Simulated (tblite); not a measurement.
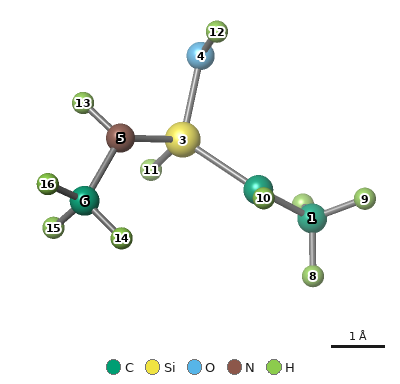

C3H10NOSi (multiplicity 2), before the relaxation. A ball-and-stick model, seen at a tilt.

Method: tblite 0.8.0, GFN2-xTB geometry optimisation, gas phase.

```xyz
16

C    -1.5999   -1.8219   -0.8914
C    -1.0988   -0.6533   -0.1317
Si    0.6438   -0.4772    0.3233
O     1.0139   -1.2589    1.7035
N     0.9518    1.1370    0.7259
C     0.8157    2.2605   -0.2003
H    -0.8384   -2.5640   -1.1095
H    -2.0207   -1.4743   -1.8389
H    -2.4033   -2.3144   -0.3268
H    -1.7808    0.1247    0.1829
H     1.5489   -0.8665   -0.7653
H     0.5110   -0.9676    2.4866
H     1.8887    1.1576    1.1160
H    -0.1988    2.3549   -0.5787
H     1.5018    2.1793   -1.0464
H     1.0574    3.1931    0.3394
```

Question: Where does the relaxation end?

Answer: The energy falls by 32.8 kJ/mol in 149 geometry steps. H10 moves most after the best rigid fit: 1.14 Å. Largest moves by element: H 1.14 Å, O 0.52 Å, C 0.38 Å, Si 0.28 Å, N 0.04 Å. Near-neighbour distances that change, for instance: C2–Si3 1.810 → 1.854 Å, Si3–N5 1.692 → 1.727 Å, O4–H12 0.975 → 0.953 Å, N5–C6 1.462 → 1.442 Å. Bond angles that change, for instance: O4–Si3–H11 111.2° → 98.8°, Si3–N5–H13 106.2° → 115.4°, N5–Si3–H11 108.5° → 116.3°. Among other motions, groups turn about C2–Si3 by about 45°. The run took 0.73 s on 1 thread of Arm Neoverse V2, on a shared host.

Final geometry:

```xyz
16

C    -1.7280   -1.8344   -0.5678
C    -0.9972   -0.5524   -0.4855
Si    0.7646   -0.4248    0.0792
O     1.1239   -1.4998    1.2552
N     0.9812    1.1639    0.7216
C     0.7982    2.3657   -0.0534
H    -1.1638   -2.6403   -0.1056
H    -1.9249   -2.1036   -1.6107
H    -2.7062   -1.7577   -0.0841
H    -1.5178    0.2928   -0.9118
H     1.7425   -0.8598   -0.9284
H     0.6588   -1.4608    2.0865
H     1.7463    1.2679    1.3731
H    -0.0568    2.2322   -0.7110
H     1.6689    2.6059   -0.6751
H     0.6025    3.2140    0.6064
```

After the run, drawn alike:

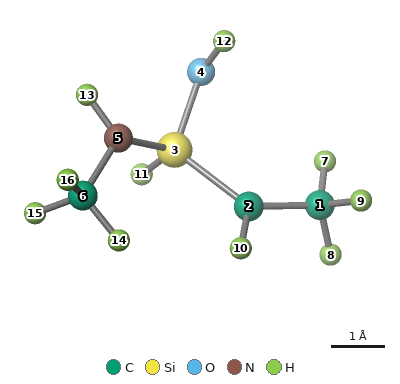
